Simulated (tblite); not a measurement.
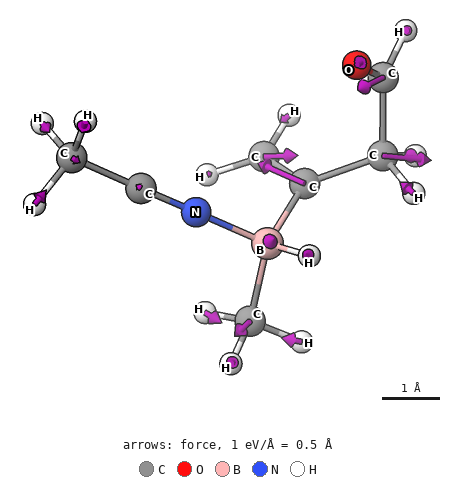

Starting geometry of C7H12BNO with the computed forces as purple arrows. The picture is a ball-and-stick view, seen at a tilt.

Theory: GFN2-xTB geometry optimisation, gas phase in tblite. 

**What follows when this structure is relaxed?**

It isn't relaxed: the largest force vector, on a C atom, is 2.22 eV/Å. The final displacements have little in common with the starting forces (cosine between the two patterns 0.09). The largest move after the best rigid fit is that of an H atom, 2.25 Å. Largest moves by element: H 2.25 Å, O 1.94 Å, C 1.51 Å, B 0.45 Å, N 0.40 Å. Among the contacts that change: C–C 1.493 → 1.529 Å, C–H 1.125 → 1.091 Å, C–C 1.456 → 1.425 Å, B–C 1.602 → 1.632 Å. Bond angles that change, for instance: C–C–C 111.8° → 104.4°, C–C–H 120.2° → 113.6°, B–N–C 179.5° → 173.8°. Among other motions, groups turn about B–C by about 75°, C–C by about 40°. After 286 geometry steps the energy has fallen by 54.2 kJ/mol.

The GFN2-xTB geometry optimisation behind this (22 atoms in its input) needed 4 s on one thread of Arm Neoverse N1, with a peak memory of 0.19 GiB. The host was shared, so the time is rough.
